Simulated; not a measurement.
Molecular dynamics of C₃H₈BNSi (part 3 of 3)

The same run, continued: C₃H₈BNSi; RKS r2SCANh/STO-3G. It belongs to a series of runs on one base structure; here: dynamics from the start.

Geometry of the input (Å):
```
B  -0.6357  -1.1595  -0.9310
C  -0.0459  -0.4404  0.2444
C  1.4198  -0.5865  0.6899
Si -0.4944  1.0195  -1.1661
C  -0.7293  0.8511  0.6596
N  -1.1452  1.4786  1.7213
H  -1.7919  -1.1438  -1.0953
H  0.0284  -1.9017  -1.5327
H  1.4187  -1.0930  1.6674
H  1.9853  -1.2049  -0.0169
H  1.9227  0.3819  0.8177
H  0.7023  1.7200  -1.5624
H  -1.6364  1.2461  -2.0176
H  -1.0113  0.8033  2.5504
```

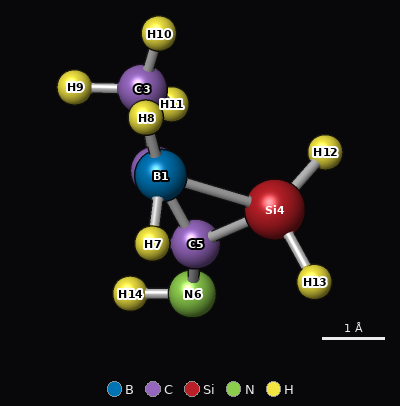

Fig. 1: The geometry at step 26 of the log (ball-and-stick view, seen at a tilt; atoms are numbered from 1 in the order of the input).

Trajectory as extended XYZ, continued
```
14
Properties=species:S:1:pos:R:3:forces:R:3 step=20 time_fs=10.0 energy=-13120.93378 temperature=535.5
B    -0.6748   -1.1418   -0.9816    1.7783   0.9954   0.7518
C    -0.0576   -0.4509    0.2210    2.1936  -0.5961   1.7102
C     1.5329   -0.5992    0.7798   -3.1440   0.5247   0.2304
Si   -0.5353    1.0120   -1.1987    0.3904   0.3658   0.4071
C    -0.7401    0.8074    0.6681    0.9448  -0.1867  -0.7003
N    -1.1110    1.5087    1.6862   -0.7760   0.4703   0.2540
H    -1.8000   -1.0707   -1.0157   -1.4821  -0.3004  -0.2922
H    -0.0161   -1.9354   -1.4926   -0.0844  -0.1724  -0.6177
H     1.4575   -1.3560    1.5821   -0.0783   0.0685  -0.1623
H     2.2300   -0.9768    0.0439    0.1811  -0.0662  -0.7577
H     1.9135    0.3302    1.2587   -0.3622  -0.2992  -0.5539
H     0.7506    1.6945   -1.3374   -0.6124   0.0155  -0.4378
H    -1.7595    1.6335   -1.7349    0.6690  -0.5577  -0.0724
H    -1.1545    0.8842    2.5528    0.3824  -0.2615   0.2408
14
Properties=species:S:1:pos:R:3:forces:R:3 step=21 time_fs=10.5 energy=-13120.95225 temperature=547.5
B    -0.6742   -1.1392   -0.9829    1.1581   1.0052   0.6912
C    -0.0524   -0.4533    0.2225    1.9543  -0.5063   1.7301
C     1.5361   -0.5994    0.7835   -3.3735   0.7233   0.3841
Si   -0.5371    1.0119   -1.2001    0.4142   0.2512   0.5242
C    -0.7409    0.8072    0.6715    1.1644  -0.4460  -1.1982
N    -1.1098    1.5098    1.6832   -0.8549   0.6836   0.3808
H    -1.8170   -1.0788   -1.0221   -0.8654  -0.2629  -0.2015
H    -0.0296   -1.9380   -1.5022   -0.0089  -0.1594  -0.5983
H     1.4558   -1.3716    1.5711   -0.0535   0.1208  -0.1173
H     2.2195   -0.9770    0.0383    0.3718   0.0438  -0.7762
H     1.8904    0.3403    1.2817   -0.2717  -0.6476  -0.7475
H     0.7439    1.6959   -1.3367   -0.5277   0.0499  -0.4392
H    -1.7540    1.6442   -1.7241    0.5467  -0.5197  -0.1288
H    -1.1507    0.8841    2.5422    0.3460  -0.3360   0.4965
14
Properties=species:S:1:pos:R:3:forces:R:3 step=22 time_fs=11.0 energy=-13120.95249 temperature=547.9
B    -0.6734   -1.1364   -0.9840    0.5315   0.9725   0.6030
C    -0.0468   -0.4558    0.2244    1.7029  -0.4193   1.7336
C     1.5386   -0.5995    0.7873   -3.5339   0.8313   0.4328
Si   -0.5388    1.0117   -1.2015    0.4380   0.1086   0.6487
C    -0.7414    0.8069    0.6747    1.3714  -0.6889  -1.6712
N    -1.1088    1.5110    1.6803   -0.9276   0.8593   0.5370
H    -1.8360   -1.0876   -1.0291   -0.2200  -0.2117  -0.1036
H    -0.0431   -1.9409   -1.5133    0.0474  -0.1183  -0.5562
H     1.4539   -1.3868    1.5598   -0.0267   0.1727  -0.0708
H     2.2098   -0.9772    0.0308    0.4861   0.1796  -0.7168
H     1.8665    0.3489    1.3029   -0.1561  -0.9341  -0.9085
H     0.7360    1.6974   -1.3369   -0.4195   0.0936  -0.4400
H    -1.7473    1.6538   -1.7135    0.3960  -0.4646  -0.1946
H    -1.1460    0.8832    2.5327    0.3105  -0.3807   0.7067
14
Properties=species:S:1:pos:R:3:forces:R:3 step=23 time_fs=11.5 energy=-13120.93524 temperature=537.2
B    -0.6725   -1.1334   -0.9850   -0.0357   0.8944   0.4902
C    -0.0408   -0.4584    0.2267    1.4420  -0.3373   1.7180
C     1.5404   -0.5994    0.7911   -3.6244   0.8332   0.3623
Si   -0.5406    1.0115   -1.2028    0.4620  -0.0562   0.7763
C    -0.7417    0.8065    0.6776    1.5596  -0.9069  -2.1021
N    -1.1079    1.5124    1.6775   -0.9916   0.9774   0.7309
H    -1.8556   -1.0968   -1.0362    0.3889  -0.1460  -0.0026
H    -0.0566   -1.9442   -1.5257    0.0832  -0.0475  -0.4896
H     1.4520   -1.4016    1.5483    0.0017   0.2227  -0.0242
H     2.2012   -0.9769    0.0216    0.5242   0.3386  -0.5764
H     1.8423    0.3552    1.3220   -0.0174  -1.1397  -1.0241
H     0.7271    1.6991   -1.3383   -0.2928   0.1440  -0.4401
H    -1.7396    1.6622   -1.7034    0.2228  -0.3949  -0.2670
H    -1.1406    0.8814    2.5249    0.2775  -0.3818   0.8486
14
Properties=species:S:1:pos:R:3:forces:R:3 step=24 time_fs=12.0 energy=-13120.90467 temperature=518.0
B    -0.6716   -1.1301   -0.9858   -0.5034   0.7747   0.3578
C    -0.0345   -0.4610    0.2293    1.1738  -0.2622   1.6810
C     1.5415   -0.5992    0.7951   -3.6526   0.7279   0.1758
Si   -0.5422    1.0114   -1.2041    0.4856  -0.2353   0.9022
C    -0.7417    0.8059    0.6800    1.7232  -1.0907  -2.4743
N    -1.1072    1.5139    1.6748   -1.0428   1.0229   0.9621
H    -1.8742   -1.1064   -1.0434    0.9187  -0.0683   0.0978
H    -0.0698   -1.9476   -1.5393    0.1006   0.0504  -0.3998
H     1.4501   -1.4159    1.5368    0.0315   0.2695   0.0209
H     2.1940   -0.9758    0.0110    0.4977   0.5123  -0.3654
H     1.8180    0.3588    1.3386    0.1396  -1.2534  -1.0853
H     0.7175    1.7012   -1.3407   -0.1541   0.1979  -0.4389
H    -1.7314    1.6697   -1.6940    0.0346  -0.3145  -0.3425
H    -1.1345    0.8787    2.5192    0.2476  -0.3313   0.9085
14
Properties=species:S:1:pos:R:3:forces:R:3 step=25 time_fs=12.5 energy=-13120.86666 temperature=494.0
B    -0.6708   -1.1267   -0.9866   -0.8538   0.6226   0.2133
C    -0.0280   -0.4637    0.2323    0.9002  -0.1957   1.6209
C     1.5418   -0.5987    0.7990   -3.6323   0.5247  -0.1093
Si   -0.5439    1.0112   -1.2053    0.5078  -0.4185   1.0209
C    -0.7413    0.8051    0.6820    1.8570  -1.2315  -2.7722
N    -1.1067    1.5156    1.6722   -1.0766   0.9883   1.2194
H    -1.8906   -1.1162   -1.0504    1.3464   0.0175   0.1942
H    -0.0828   -1.9509   -1.5538    0.1044   0.1693  -0.2902
H     1.4483   -1.4296    1.5253    0.0622   0.3119   0.0635
H     2.1879   -0.9735   -0.0004    0.4261   0.6878  -0.1047
H     1.7941    0.3594    1.3526    0.3087  -1.2702  -1.0870
H     0.7075    1.7038   -1.3441   -0.0115   0.2514  -0.4361
H    -1.7230    1.6764   -1.6854   -0.1587  -0.2286  -0.4168
H    -1.1279    0.8752    2.5156    0.2201  -0.2289   0.8840
14
Properties=species:S:1:pos:R:3:forces:R:3 step=26 time_fs=13.0 energy=-13120.82732 temperature=469.1
B    -0.6702   -1.1232   -0.9873   -1.0851   0.4506   0.0649
C    -0.0213   -0.4665    0.2355    0.6225  -0.1388   1.5364
C     1.5414   -0.5982    0.8030   -3.5793   0.2396  -0.4670
Si   -0.5455    1.0110   -1.2064    0.5266  -0.5941   1.1266
C    -0.7405    0.8040    0.6834    1.9564  -1.3216  -2.9833
N    -1.1063    1.5175    1.6699   -1.0879   0.8750   1.4817
H    -1.9039   -1.1259   -1.0569    1.6632   0.1071   0.2843
H    -0.0955   -1.9537   -1.5691    0.1009   0.3004  -0.1668
H     1.4466   -1.4425    1.5140    0.0935   0.3485   0.1029
H     2.1828   -0.9695   -0.0121    0.3309   0.8504   0.1784
H     1.7709    0.3569    1.3640    0.4834  -1.1902  -1.0269
H     0.6974    1.7069   -1.3486    0.1262   0.3000  -0.4309
H    -1.7151    1.6826   -1.6777   -0.3454  -0.1440  -0.4855
H    -1.1206    0.8712    2.5142    0.1940  -0.0829   0.7849
14
Properties=species:S:1:pos:R:3:forces:R:3 step=27 time_fs=13.5 energy=-13120.79229 temperature=447.0
B    -0.6699   -1.1195   -0.9881   -1.2037   0.2722  -0.0783
C    -0.0145   -0.4692    0.2391    0.3418  -0.0921   1.4270
C     1.5403   -0.5977    0.8069   -3.5071  -0.1077  -0.8683
Si   -0.5470    1.0107   -1.2074    0.5395  -0.7490   1.2131
C    -0.7394    0.8027    0.6842    2.0181  -1.3548  -3.0986
N    -1.1062    1.5195    1.6678   -1.0724   0.6924   1.7221
H    -1.9131   -1.1353   -1.0627    1.8688   0.1964   0.3663
H    -0.1080   -1.9559   -1.5847    0.0969   0.4331  -0.0365
H     1.4451   -1.4546    1.5029    0.1247   0.3780   0.1389
H     2.1785   -0.9636   -0.0234    0.2320   0.9871   0.4565
H     1.7489    0.3516    1.3729    0.6571  -1.0179  -0.9058
H     0.6877    1.7108   -1.3542    0.2496   0.3387  -0.4226
H    -1.7080    1.6884   -1.6712   -0.5130  -0.0683  -0.5437
H    -1.1130    0.8669    2.5146    0.1677   0.0918   0.6300
14
Properties=species:S:1:pos:R:3:forces:R:3 step=28 time_fs=14.0 energy=-13120.76633 temperature=430.7
B    -0.6698   -1.1158   -0.9888   -1.2188   0.1009  -0.2075
C    -0.0076   -0.4720    0.2430    0.0586  -0.0555   1.2929
C     1.5385   -0.5971    0.8106   -3.4249  -0.4949  -1.2841
Si   -0.5486    1.0104   -1.2083    0.5435  -0.8705   1.2746
C    -0.7378    0.8010    0.6843    2.0402  -1.3274  -3.1141
N    -1.1062    1.5216    1.6660   -1.0273   0.4551   1.9131
H    -1.9179   -1.1443   -1.0677    1.9657   0.2818   0.4388
H    -0.1203   -1.9570   -1.6005    0.0985   0.5572   0.0928
H     1.4440   -1.4658    1.4921    0.1553   0.3985   0.1714
H     2.1748   -0.9552   -0.0336    0.1453   1.0875   0.7049
H     1.7284    0.3439    1.3797    0.8231  -0.7637  -0.7283
H     0.6786    1.7155   -1.3607    0.3498   0.3629  -0.4105
H    -1.7021    1.6941   -1.6660   -0.6492  -0.0089  -0.5870
H    -1.1049    0.8629    2.5165    0.1403   0.2769   0.4428
14
Properties=species:S:1:pos:R:3:forces:R:3 step=29 time_fs=14.5 energy=-13120.75308 temperature=422.5
B    -0.6700   -1.1121   -0.9896   -1.1383  -0.0513  -0.3147
C    -0.0007   -0.4748    0.2471   -0.2266  -0.0283   1.1351
C     1.5360   -0.5967    0.8140   -3.3372  -0.8957  -1.6857
Si   -0.5500    1.0100   -1.2091    0.5361  -0.9475   1.3064
C    -0.7358    0.7992    0.6839    2.0224  -1.2389  -3.0308
N    -1.1064    1.5238    1.6646   -0.9520   0.1804   2.0317
H    -1.9179   -1.1527   -1.0716    1.9567   0.3602   0.5010
H    -0.1324   -1.9568   -1.6160    0.1103   0.6632   0.2138
H     1.4432   -1.4760    1.4818    0.1849   0.4084   0.2009
H     2.1714   -0.9442   -0.0421    0.0819   1.1450   0.9045
H     1.7098    0.3343    1.3848    0.9747  -0.4455  -0.5038
H     0.6703    1.7210   -1.3682    0.4196   0.3685  -0.3935
H    -1.6978    1.6998   -1.6623   -0.7437   0.0271  -0.6117
H    -1.0965    0.8595    2.5195    0.1111   0.4543   0.2470
14
Properties=species:S:1:pos:R:3:forces:R:3 step=30 time_fs=15.0 energy=-13120.75482 temperature=423.9
B    -0.6704   -1.1084   -0.9905   -0.9675  -0.1742  -0.3933
C     0.0062   -0.4776    0.2515   -0.5133  -0.0092   0.9553
C     1.5328   -0.5964    0.8171   -3.2439  -1.2779  -2.0440
Si   -0.5514    1.0095   -1.2098    0.5155  -0.9721   1.3051
C    -0.7334    0.7971    0.6828    1.9661  -1.0921  -2.8546
N    -1.1068    1.5261    1.6635   -0.8479  -0.1141   2.0626
H    -1.9133   -1.1601   -1.0743    1.8435   0.4290   0.5521
H    -0.1442   -1.9549   -1.6310    0.1354   0.7434   0.3197
H     1.4428   -1.4853    1.4719    0.2130   0.4059   0.2277
H     2.1683   -0.9305   -0.0485    0.0489   1.1565   1.0412
H     1.6937    0.3237    1.3886    1.1051  -0.0909  -0.2483
H     0.6630    1.7275   -1.3767    0.4541   0.3525  -0.3709
H    -1.6952    1.7055   -1.6600   -0.7895   0.0350  -0.6155
H    -1.0878    0.8572    2.5231    0.0806   0.6082   0.0629
14
Properties=species:S:1:pos:R:3:forces:R:3 step=31 time_fs=15.5 energy=-13120.77210 temperature=435.3
B    -0.6711   -1.1047   -0.9914   -0.7088  -0.2600  -0.4381
C     0.0129   -0.4804    0.2560   -0.8011   0.0035   0.7557
C     1.5290   -0.5964    0.8198   -3.1420  -1.6027  -2.3272
Si   -0.5528    1.0089   -1.2103    0.4811  -0.9409   1.2695
C    -0.7307    0.7947    0.6812    1.8738  -0.8930  -2.5956
N    -1.1073    1.5283    1.6628   -0.7184  -0.4117   1.9986
H    -1.9043   -1.1666   -1.0756    1.6259   0.4856   0.5915
H    -0.1556   -1.9514   -1.6453    0.1755   0.7922   0.4050
H     1.4430   -1.4936    1.4626    0.2392   0.3896   0.2521
H     2.1652   -0.9140   -0.0523    0.0502   1.1220   1.1063
H     1.6801    0.3128    1.3918    1.2074   0.2625   0.0153
H     0.6568    1.7348   -1.3861    0.4515   0.3138  -0.3421
H    -1.6945    1.7113   -1.6591   -0.7839   0.0125  -0.5977
H    -1.0789    0.8564    2.5269    0.0495   0.7267  -0.0934
```

Key numbers

```csv
quantity,value
outcome,finished
mean temperature over the second half,483 K
trajectory,"31 steps, 15.5 fs"
ensemble,nvt_nose_hoover
temperature in the input,1000.0 K
time step,0.5 fs
potential energy (last step),−13120.7721 eV
mean-field energy (last step),−13120.7721 eV
largest force (length of the vector) (last step),4.226 eV/Å
wall time,1.9 min
peak memory,0.1 GiB
```

Remarks

So short a trajectory is not equilibrated. The mean temperature stays far from the 1000 K of the thermostat over the second half: the run isn't equilibrated.

Hardware used: one thread of Arm Neoverse V2. The host was shared, and the program was a development build.
